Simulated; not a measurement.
# GeCl2 (built on the sites of a database entry of GeI2): from the cell to its phonons, part 2 of 2

How does GeCl2 (built on the sites of a database entry of GeI2) vibrate, and is this structure a minimum?

DFT PBEsol, scalar-relativistic, plane waves, PAW.

So far. Step 4 (Relaxing to small forces for the phonons): The largest force component left is 0.0067 meV/Å and the pressure is 0.000 GPa, within the tolerances set. The cell now holds 29.14 Å³/atom. The relaxed cell has a = 3.702, c = 7.364 Å (conventional setting).

The structure was built from a prototype and need not be the compound's stable phase.

## (5) Modes at Γ

The zone centre comes first: it holds the modes that light can see, as far as symmetry allows. The response to a homogeneous field gives the Born charges and the dielectric tensor, and its change with displacement the Raman tensors.

Input file input.yaml:

```yaml
crystal:
  lattice:
    - [3.7024191924, 3.0466e-06, 0.0]
    - [-1.8512122346, 3.2063875528, 0.0]
    - [0.0, 0.0, 7.3641441205]
  atoms:
    - { symbol: Ge, position: [0.0, 0.0, 0.0] }
    - { symbol: Cl, position: [0.3333333333, 0.6666666667, 0.2215511857] }
    - { symbol: Cl, position: [0.3333333333, 0.6666666667, 0.7784488143] }
kpoints:
  mp_grid: { grid: [6, 6, 4] }
hamiltonian:
  xc: pbesol
scf:
  occupations: { method: fixed }
output:
  eigenvalues: true
phonons:
  method: dfpt
  dielectric: true
  rigid_motions: translations
  raman: true
```

The run is started by

```
$ dft run input.yaml --threads 4 --pin off --max-ram 7168MiB --backend cpu --events-out ev --progress --plain --runs-dir out
```

Numbers of over 12 decimals in the logs are rounded to 6 here.

Log:

```text
[...]
Crystal: 3 atoms, lattice volume = 87.423 Å³
Basis set: ecut = 420 eV, 1741 PW (Γ), exchange–correlation on 50×50×100 points (8 copies of the dense FFT grid, shifted against one another)
Bands: 18, of which v1, the nominal top of the filled ones, is band 14 counted from 1 (13 counted from 0)
Symmetry: 12 space group operations
k-points: 47 of 144 (irreducible under 2 space group operations, time reversal used)
[...]
SCF iter   1: F=—  HF=-6377.035681 eV  |F-HF|=—  |Δ(HF+E_count)|=         —  Δρ=4.29e-3  dr2=2.35e-2  ethr=1.77e-3  ⟨swp⟩=4.3  Hψ=3579  notcnv=0  defer=58
[...]
SCF iter   9: F=-6377.028267 eV  HF=-6377.028267 eV  |F-HF|=3.09e-11  |Δ(HF+E_count)|=   2.29e-9  Δρ=1.29e-7  dr2=1.53e-11  ethr=1.00e-12  ⟨swp⟩=10.1  Hψ=5405  notcnv=0
SCF 1 converged in 9 iterations: F = -6377.028267 eV  dr2 = 1.53e-11
[...]
DFPT response loops at Γ: preconditioner auto → none (the input reference at scf.mixing.eps_inf says where Resta's filter doesn't serve); β = 0.50; Broyden in place of MSR1
── the response to a field inside a basis, on 12×12×6 k-points: an SCF that follows is theirs, and a resumed run solves both again ──
Bands: 15, of which v1, the nominal top of the filled ones, is band 14 counted from 1 (13 counted from 0)
k-points: 126 of 864 (irreducible under 4 space group operations, time reversal used)
[...]
Eigensolver: Dense (126 Hₖ)
SCF iter   1: F=—  HF=-6377.024583 eV  |F-HF|=—  |Δ(HF+E_count)|=         —  Δρ=1.13e-4  dr2=2.40e-6  ethr=1.00e-1
[...]
SCF iter   7: F=-6377.024583 eV  HF=-6377.024583 eV  |F-HF|=1.09e-11  |Δ(HF+E_count)|=  5.37e-11  Δρ=5.08e-8  dr2=5.27e-12  ethr=1.00e-12
SCF 1 converged in 7 iterations: F = -6377.024583 eV  dr2 = 5.27e-12
[...]
SCF converged after 9 iterations
Free energy (F): -6377.028267 eV
[...]
Internal energy: -6377.028267 eV  (E = F + TS)
E sigma→0 (E₀):  -6377.028267 eV
Fermi energy:    1.835490 eV
[...]
--- Band table (eV; the first three rows and the last of 47) ---
  k-point 0: bands = [... 10 lower, 0.1356, 0.6820, 0.6820, 1.0346, 5.3262, 6.1293, 6.1293, 9.1670]
  k-point 1: bands = [... 10 lower, 0.1426, 0.6729, 0.6729, 1.2173, 5.2140, 6.1340, 6.1340, 9.5165]
  k-point 2: bands = [... 10 lower, 0.1498, 0.6636, 0.6636, 1.3605, 5.1091, 6.1387, 6.1387, 9.9383]
  k-point 46: bands = [... 10 lower, -1.3246, -0.1672, 0.5455, 1.5312, 4.7527, 6.4360, 6.6785, 10.3618]
--- Phonons (Γ-DFPT): 4 representative perturbations + reference, on 47 of 144 k-points (Σ response iterations 14) ---
  k mesh reduced under 2 symmetry operations, with k and −k counted as one. Each operation leaves every solved perturbation unchanged. A smaller set is not considered because the run solves the response to a homogeneous field
  ASR residual: 2.775e-4 → 0.000e0 eV/Å²; symmetrization residual: 1.123e-4 eV/Å²
  ASR residual per site (eV/Å²): 1.08e-4 2.78e-4 2.78e-4
  Γ frequencies (cm⁻¹): 0.00 0.00 0.00 82.33 82.33 103.29 103.29 231.67 266.12
  ε∞ (high-frequency dielectric tensor):
        4.611230     0.000000     0.000000
        0.000000     4.611230    -0.000000
        0.000000    -0.000000     2.741119
  ε⁰ (static dielectric tensor: ions relaxed, cell fixed):
       33.786629     0.000000    -0.000000
        0.000000    33.786629     0.000000
       -0.000000     0.000000     3.135294
  ε⁰ − ε∞ (ionic part):
       29.175399     0.000000    -0.000000
        0.000000    29.175399     0.000000
       -0.000000     0.000000     0.394175
  softest optical mode at Γ: 82.33 cm⁻¹; the repairs (sum rule, projections) moved no ω² at Γ by more than (3.14 cm⁻¹)²
  Born effective charges Z* (e; rows j = field, columns β = displacement):
    site 0:
         3.55021    0.00000   -0.00000
         0.00000    3.55021   -0.00000
         0.00000   -0.00000    1.33395
    site 1:
        -1.77511   -0.00000   -0.00000
        -0.00000   -1.77511   -0.00000
        -0.00000   -0.00000   -0.66698
    site 2:
        -1.77511   -0.00000    0.00000
        -0.00000   -1.77511    0.00000
         0.00000    0.00000   -0.66698
  Z* charge neutrality: 1.160e-3 e pre-enforcement
  solved inside a basis spanned on kpoints, on 12×12×6 k-points: ε∞ is read to err by 1.2e-2, Z* by 1.5e-2 e (field_mesh: kpoints solves on kpoints); Z* is corrected for what the basis lacks
  Raman tensors (in the event stream and the table raman_tensors.tsv): an entry may err by 1.5e-2 Å², one of the second-order susceptibility by 5.8e-2 pm/V (basis, points and sum rule); their sum over the sites missed zero by 8.299e-5 Å² ahead of its enforcement
  optical modes at Γ without the LO–TO term, one row a degenerate level:
      ω (cm⁻¹)  modes    IR ((D/Å)²/amu)  static Raman (Å⁴/amu)  depolarisation
         82.33      2            16.2099                98.3226           0.750
        103.29      2             0.0000                 0.5138           0.750
        231.67      1             0.0000                46.2635           0.095
        266.12      1             1.1443                 0.0000               —
  optical modes at Γ + LO–TO along q̂ = [1.0000, 0.0000, 0.0000]:
      ω (cm⁻¹)  modes    IR ((D/Å)²/amu)  static Raman (Å⁴/amu)  depolarisation
         82.33      1             8.1050                49.1613           0.750
        103.29      2             0.0000                 0.5138           0.750
        222.84      1             8.1050                 1.2941           0.750
        231.67      1             0.0000                46.2635           0.095
        266.12      1             1.1443                 0.0000               —
  optical modes at Γ + LO–TO along q̂ = [0.0000, 1.0000, 0.0000]:
      ω (cm⁻¹)  modes    IR ((D/Å)²/amu)  static Raman (Å⁴/amu)  depolarisation
         82.33      1             8.1050                49.1613           0.750
        103.29      2             0.0000                 0.5138           0.750
        222.84      1             8.1050                 1.2941           0.750
        231.67      1             0.0000                46.2635           0.095
        266.12      1             1.1443                 0.0000               —
  optical modes at Γ + LO–TO along q̂ = [0.0000, 0.0000, 1.0000]:
      ω (cm⁻¹)  modes    IR ((D/Å)²/amu)  static Raman (Å⁴/amu)  depolarisation
         82.33      2            16.2099                98.3226           0.750
        103.29      2             0.0000                 0.5138           0.750
        231.67      1             0.0000                46.2635           0.095
        284.62      1             1.1443                 0.0000               —
```

Run time: 4.3 min. Hardware: 4 threads of Arm Neoverse V1, shared host; peak memory 1.6 GiB.

The column dr2 measures how far the density is from self-consistency, as an energy; F and HF (Harris–Foulkes) agree once it is small.

This step gave:

```
sum-rule residual before enforcement                    : 2.78e-4 eV/Å²
miss of the charge sum rule                             : 0.001160 e
estimated error of the dielectric tensor                : 0.01211
estimated error of the Born charges                     : 0.01500 e
point group                                             : -6m2
highest optical mode at the zone centre (no LO-TO term) : 266.1 cm⁻¹
lowest optical zone-centre mode                         : 82.33 cm⁻¹
mean high-frequency dielectric constant                 : 3.988
largest Born charge (third of the trace)                : 2.811 e
mean static dielectric constant                         : 23.57
top of the zone-centre spectrum with the field          : 284.6 cm⁻¹
```

Without the LO-TO term. Patterns of degenerate modes are one choice out of their space. The modes at Γ (shares of kinetic energy by element, %):

```csv
mode,frequency (cm⁻¹),symmetry,Ge %,Cl %
1,0.0,acoustic,51,49
2,0.0,acoustic,51,49
3,0.0,acoustic,51,49
4,82.3,E',49,51
5,82.3,E',49,51
6,103.3,E'',0,100
7,103.3,E'',0,100
8,231.7,A1',0,100
9,266.1,A2'',49,51
```

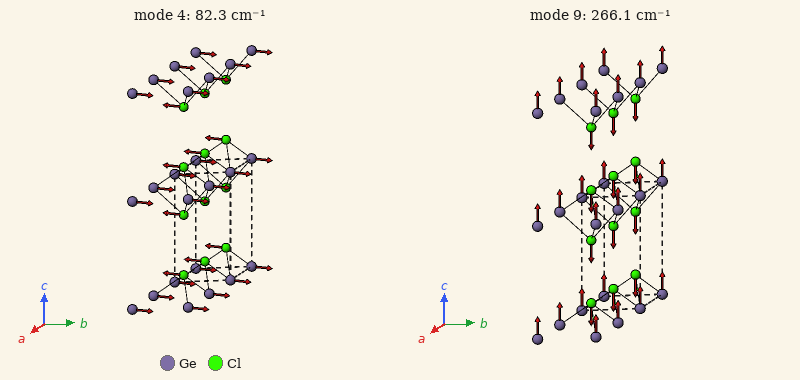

Displacement patterns of modes 4 and 9 at Γ; arrows are exaggerated. Bonds to atoms that aren't drawn are left out. 3×1×2 cells are drawn. Some periodic images of atoms are drawn too.

Optical modes at the zone centre, without and with the macroscopic field of the longitudinal modes; each column is sorted by frequency, so a row need not hold one and the same mode. Modes with and without the field, by row:

```csv
rank among optical modes,no field (cm⁻¹),"q along (1, 0, 0) (cm⁻¹)","q along (0, 0, 1) (cm⁻¹)"
1,82.3,82.3,82.3
2,82.3,103.3,82.3
3,103.3,103.3,103.3
4,103.3,222.8,103.3
5,231.7,231.7,231.7
6,266.1,266.1,284.6
```

Born charge (rows field, columns displacement) (e), principal values of the symmetric part by kind of site:

```csv
atom,atoms with these values,low,middle,high,mean
Ge1,1,1.33,3.55,3.55,2.81
Cl2,2,-1.78,-1.78,-0.67,-1.41
```

In full for Ge1:

```
3.55 0.00 0.00
0.00 3.55 0.00
0.00 0.00 1.33
```

High-frequency dielectric tensor:

```
4.61 0.00 0.00
0.00 4.61 0.00
0.00 0.00 2.74
```

Static dielectric tensor (ions relaxed, fixed cell):

```
33.79  0.00  0.00
 0.00 33.79  0.00
 0.00  0.00  3.14
```

Transverse modes. Infrared lines, with heights relative to the strongest:

```csv
position (cm⁻¹),label,relative intensity
82,E',100
103,E'',0.0
232,A1',0.0
266,A2'',7.1
```

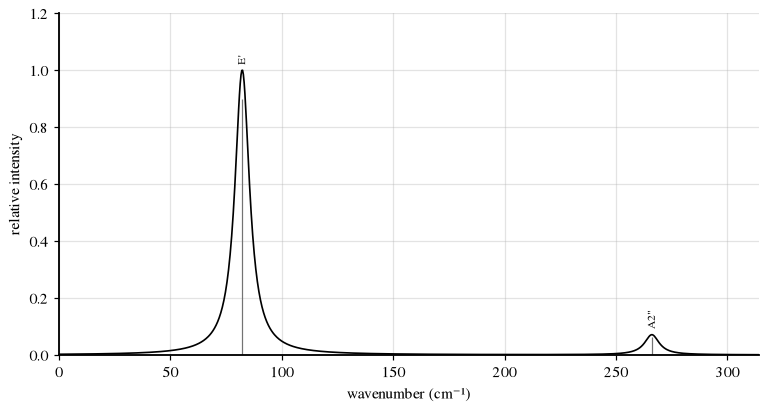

The infrared spectrum, broadened with Lorentzians of width 8 cm⁻¹; bars mark the lines.

Activity x (w_L - w)^4 (n + 1)/w, 532 nm, 300 K; modes without the macroscopic field alone. Lines of the Raman spectrum (strongest = 100):

```csv
position (cm⁻¹),label,relative intensity
82,E',100
103,E'',0.3
232,A1',7.9
266,A2'',0.0
```

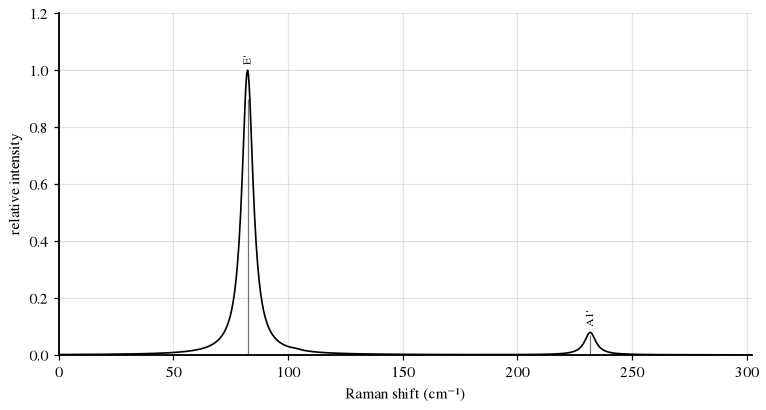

The Raman spectrum, broadened with Lorentzians of width 6 cm⁻¹; bars mark the lines.

Static second-order susceptibility (pm/V), twice the coefficient d of second-harmonic generation. Second order susceptibility, by row:

```csv
field along,xx,yy,zz,yz,xz,xy
x,0,0,0,0,0,-34.63
y,-34.63,34.63,0,0,0,0
z,0,0,0,0,0,0
```

Before it was imposed, the acoustic sum rule was missed by 2.8e-4 eV/Å² and the charge sum rule by 0.0012 e. Small misses are needed for a sound result but don't prove that mesh and cutoff are converged. The lowest optical mode is real, 82.3 cm⁻¹.

## (6) Phonons on a q mesh

The mesh has a single point along some directions, so zone-edge points there are not solved. Linear response on a 3×3×1 q mesh gives force constants as far as a supercell of that size would, and the tensors from the zone-centre run are typed in so that the long-range dipole term is interpolated apart.

input.yaml, the sections that differ from step 5:

```yaml
phonons:
  method: dfpt
  qmesh: [3, 3, 1]
  temperatures: { t_max: 1000, t_step: 50 }
  qpath:
    path:
      - [[0.0, 0.0, 0.0], [0.5, 0.0, 0.0], [0.33333333, 0.33333333, 0.0], [0.0, 0.0, 0.0], [0.0, 0.0, 0.5], [0.5, 0.0, 0.5], [0.33333333, 0.33333333, 0.5], [0.0, 0.0, 0.5]]
      - [[0.5, 0.0, 0.5], [0.5, 0.0, 0.0]]
      - [[0.33333333, 0.33333333, 0.5], [0.33333333, 0.33333333, 0.0]]
    npoints: 10
  non_analytic_term:
    high_frequency_dielectric_tensor: [[4.6112, 0.0, 0.0], [0.0, 4.6112, 0.0], [0.0, 0.0, 2.7411]]
    born_effective_charges:
      - { species: Ge, tensor: [[3.5502, 0.0, 0.0], [0.0, 3.5502, 0.0], [0.0, 0.0, 1.334]] }
      - { species: Cl, tensor: [[-1.7751, 0.0, 0.0], [0.0, -1.7751, 0.0], [0.0, 0.0, -0.667]] }
      - { species: Cl, tensor: [[-1.7751, 0.0, 0.0], [0.0, -1.7751, 0.0], [0.0, 0.0, -0.667]] }
    source: "zone-centre run at this cell"
# crystal, kpoints, hamiltonian, scf, output: as in step 5
```

Log:

```text
Warning: phonons: the dynamical matrix that this run interpolates holds no multipole term above the dipole-dipole one, and a site of this crystal is no centre of inversion, so its interpolated transverse optical and acoustic branches and sound speeds can stay off near Gamma, and the density of states and the thermodynamics with them. What a run solves at a wave vector of phonons.qpoints, Gamma apart, where the deck admits one, is free of this, and under fd what a larger phonons.supercell samples
[...]
Crystal: 3 atoms, lattice volume = 87.423 Å³
Basis set: ecut = 420 eV, 1741 PW (Γ), exchange–correlation on 50×50×100 points (8 copies of the dense FFT grid, shifted against one another)
Bands: 18, of which v1, the nominal top of the filled ones, is band 14 counted from 1 (13 counted from 0)
Symmetry: 12 space group operations
k-points: 21 of 144 (time reversal used)
[...]
SCF iter   1: F=—  HF=-6377.035844 eV  |F-HF|=—  |Δ(HF+E_count)|=         —  Δρ=4.29e-3  dr2=2.35e-2  ethr=1.77e-3  ⟨swp⟩=4.4  Hψ=1597  notcnv=0  defer=26
[...]
SCF iter  10: F=-6377.028267 eV  HF=-6377.028267 eV  |F-HF|=9.09e-13  |Δ(HF+E_count)|=  3.55e-11  Δρ=2.53e-8  dr2=8.94e-13  ethr=1.00e-12  ⟨swp⟩=8.5  Hψ=2001  notcnv=0
SCF 1 converged in 10 iterations: F = -6377.028267 eV  dr2 = 8.94e-13
[...]
NSCF: frozen V_eff on 21 k-points
[...]
DFPT response loops at q = (0, 0, 0) (fractional): preconditioner auto → none (the input reference at scf.mixing.eps_inf says where Resta's filter doesn't serve); β = 0.50; Broyden in place of MSR1
[...]
WARN: phonons: 4 modes above zero would be rigid motions if what is in doubt were free, and are counted in the zero-point energy, free energy, entropy and heat capacity. With what each adds to F at 1000 K, by the weight of its row in the mesh: 0.72 cm⁻¹ (-0.000 eV; rigid weight 1.000, of which rotation 0.000), 1.35 cm⁻¹ (-0.000 eV; rigid weight 1.000, of which rotation 0.000), 1.82 cm⁻¹ (-0.000 eV; rigid weight 1.000 [...]
SCF converged after 10 iterations
Free energy (F): -6377.028267 eV
[...]
Internal energy: -6377.028267 eV  (E = F + TS)
E sigma→0 (E₀):  -6377.028267 eV
Fermi energy:    1.835491 eV
[...]
--- Band table (eV; the first three rows and the last of 21) ---
  k-point 0: bands = [... 10 lower, 0.1356, 0.6820, 0.6820, 1.0346, 5.3262, 6.1293, 6.1293, 9.1670]
  k-point 1: bands = [... 10 lower, 0.1426, 0.6729, 0.6729, 1.2173, 5.2140, 6.1340, 6.1340, 9.5165]
  k-point 2: bands = [... 10 lower, 0.1498, 0.6636, 0.6636, 1.3605, 5.1091, 6.1387, 6.1387, 9.9383]
  k-point 20: bands = [... 10 lower, -1.5765, -0.7207, 0.4727, 1.6502, 4.6091, 6.9811, 6.9964, 11.2987]
--- Phonons (Γ-DFPT): 4 representative perturbations + reference (Σ response iterations 14) ---
  ASR residual: 2.062e-4 → 0.000e0 eV/Å²; symmetrization residual: 3.394e-6 eV/Å²
  ASR residual per site (eV/Å²): 4.39e-5 2.06e-4 2.06e-4
  Γ frequencies (cm⁻¹): 0.00 0.00 0.00 82.32 82.32 103.29 103.29 231.67 266.12
--- Phonons (arbitrary-q DFPT): 3 irreducible q on the 3×3×1 mesh ---
  q = [0.0000, 0.0000, 0.0000] (star 1, of the zone-centre solve; hermiticity 6.31e-7, symmetrization 1.82e-7): -0.00 -0.00 -0.00 82.32 82.32 103.29 103.29 231.67 266.12
  q = [0.0000, 0.3333, 0.0000] (star 6, 6 solved perturbations in 651 linear systems a pass and spin channel, the states on 144 of 144 k-point pairs; hermiticity 7.57e-7, symmetrization 7.74e-7): -43.62 12.61 65.70 77.10 109.61 119.27 196.94 198.54 230.77
[...]
sum rule: each row above includes the acoustic sum rule's correction from the zone centre's row sums; it moved no ω² by more than (1.26 cm⁻¹)²
  mesh force constants: q→R imaginary residual 0.00e0; ASR residual 2.062e-4 → 0.000e0 eV/Å²; symmetrization residual 1.554e-15 eV/Å²
  interpolated dispersion: 94 rows × 9 modes
  density of states and harmonic sums: on the 21×21×9 q-mesh, interpolated from the force constants of a 3×3×1 supercell (with the dipole–dipole term of supplied tensors)
  largest difference from the sums on the solved wave vectors: F 1.08e-1 eV, S 1.23e-4 and C_V 2.37e-5 eV/K
  zero-point energy: 0.063181 eV/cell   skipped modes (ω ≤ 0): 386, of them read as no rigid motion or as one in doubt: 383 (1.619e0 modes/cell left out, lowest -116.64 cm⁻¹)   rigid motions above zero, counted: 4   left out of the sums: 1.80e-1 of the cell's modes: C_V's classical limit lies that fraction below 3 k_B per atom; for a crystal, a wire or a layer, F and S can be off by more, and a phonons.interpolated_qmesh denser along its periods is the remedy for the sampling
```

It took 53 s on 4 threads; peak memory 0.82 GiB.

Numbers from this step:

* sum-rule residual before enforcement: 2.06e-4 eV/Å²
* lowest optical zone-centre mode: 82.32 cm⁻¹
* lowest mode on the q mesh (acoustic modes at Γ apart): -116.6 cm⁻¹
* highest frequency at a solved wavevector (no LO-TO term at Γ): 266.1 cm⁻¹

Frequencies (cm⁻¹) solved at each irreducible wavevector; negative means imaginary. Frequencies by wavevector, by row:

```csv
q in reciprocal lattice units,star,mode 1,mode 2,mode 3,mode 4,mode 5,mode 6,mode 7,mode 8,mode 9
0 0 0,1,0,0,0,82.3,82.3,103.3,103.3,231.7,266.1
0 0.3333 0,6,-43.6,12.6,65.7,77.1,109.6,119.3,196.9,198.5,230.8
0.3333 0.3333 0,2,-116.6,-40.4,58.6,114.8,127.3,150.7,172.7,179.6,220.9
```

Symmetry leaves 3 wavevectors to solve. The lowest mode among them, the acoustic zeros apart, lies at q = (0.333, 0.333, 0) and is imaginary, 116.6i cm⁻¹, so the energy falls along it.

## (7) Isotope substitution, element Cl, natural mass 35.45 amu

An isotope changes the mass and not the force constants, so no new electronic calculation is needed; the shifts show which modes move this element.

The same force constants with the mass of Cl changed from 35.450 to 36.966 u (phonopy, no LO-TO term). Both lists are sorted by frequency; levels can cross, so a row need not hold one and the same mode. Modes under 3 cm⁻¹ are left out. Isotope shifts, by row:

```csv
q,rank,natural mass (cm⁻¹),changed mass (cm⁻¹)
0 0 0,4,82.32,81.46
0 0 0,5,82.32,81.46
0 0 0,6,103.3,101.2
0 0 0,7,103.3,101.2
0 0 0,8,231.7,226.9
0 0 0,9,266.1,263.4
0 0.3333 0,1,-43.61,-42.81
0 0.3333 0,2,12.61,12.56
0 0.3333 0,3,65.7,64.38
0 0.3333 0,4,77.1,76.93
0 0.3333 0,5,109.6,108.4
0 0.3333 0,6,119.3,116.8
0 0.3333 0,7,196.9,193.6
0 0.3333 0,8,198.5,195.2
0 0.3333 0,9,230.8,227.6
0.3333 0.3333 0,1,-116.6,-115.4
0.3333 0.3333 0,2,-40.35,-39.58
0.3333 0.3333 0,3,58.62,58.02
0.3333 0.3333 0,4,114.8,114.6
0.3333 0.3333 0,5,127.3,126.4
0.3333 0.3333 0,6,150.7,147.6
0.3333 0.3333 0,7,172.7,169.1
0.3333 0.3333 0,8,179.6,175.9
0.3333 0.3333 0,9,220.9,217.9
```

A mode of this element alone would shift by -2.07 %. The highest zone-centre frequency without the field goes from 266.1 to 263.4 cm⁻¹ (-1.0 %). The product of the frequency ratios over all optical modes at Γ is 0.910; the product rule, (m/m′)^(3k/2) (M′/M)^(3/2) with k = 2 such atoms and M the mass of the cell, gives 0.910.

## (8) Isotope substitution, element Ge, natural mass 72.63 amu

The same for Ge, from 72.63 to 75.92 u.

A mode of this element alone would shift by -2.19 %. The highest zone-centre frequency without the field goes from 266.1 to 263.3 cm⁻¹ (-1.1 %). The product of the frequency ratios over all optical modes at Γ is 0.968; the product rule, (m/m′)^(3k/2) (M′/M)^(3/2) with k = 1 such atoms and M the mass of the cell, gives 0.968.

## (9) Results

* space group after relaxation (within 0.01 Å): P-6m2
* volume per atom: 29.1 Å³
* gap on the k-mesh: 2.64 eV
* highest optical mode at the zone centre (no LO-TO term): 266 cm⁻¹
* top of the zone-centre spectrum with the field: 285 cm⁻¹
* lowest optical zone-centre mode: 82.3 cm⁻¹
* mean high-frequency dielectric constant: 3.99
* mean static dielectric constant: 23.6
* largest Born charge (third of the trace): 2.81 e
* lowest mode on the q mesh (acoustic modes at Γ apart): -117 cm⁻¹
* imaginary modes on the 3×3×1 q mesh: yes

In words: Modes are clearly imaginary (beyond 10i cm⁻¹) at 2 of the 3 irreducible wavevectors, most at q = (0.333, 0.333, 0) (116.6i cm⁻¹), so this structure is not a minimum of the energy. Without the field, the optical modes at Γ span 82 to 266 cm⁻¹. With the macroscopic field of the longitudinal modes the top of the zone-centre spectrum lies at 285 cm⁻¹, against 266 cm⁻¹ without it. Lattice motion raises the mean dielectric constant from 3.988 to 23.57. The strongest infrared line is at 82 cm⁻¹. Averaged over orientations, the strongest Raman line at 532 nm and 300 K is at 82 cm⁻¹, among the modes without the field; their longitudinal partners can be Raman active too. The q mesh is too sparse to interpolate, so only the solved wavevectors are given. The program warns that the interpolation holds no quadrupole term, so branches close to Γ can be off in this crystal. The starting cell was built on a prototype and not taken from a measurement, so the phase need not exist. These are harmonic frequencies at zero temperature: anharmonic shifts, linewidths and thermal expansion are left out.

[Logs are printed without paths, hosts, clocks, repeated set-up lines and the standing remarks that a program may print on its own settings, such as how far it seeks lower states.]

[Hosts, paths, dates, database ids (printed as entryN), source tags and the programs' standing remarks are cut or masked in the printed files.]
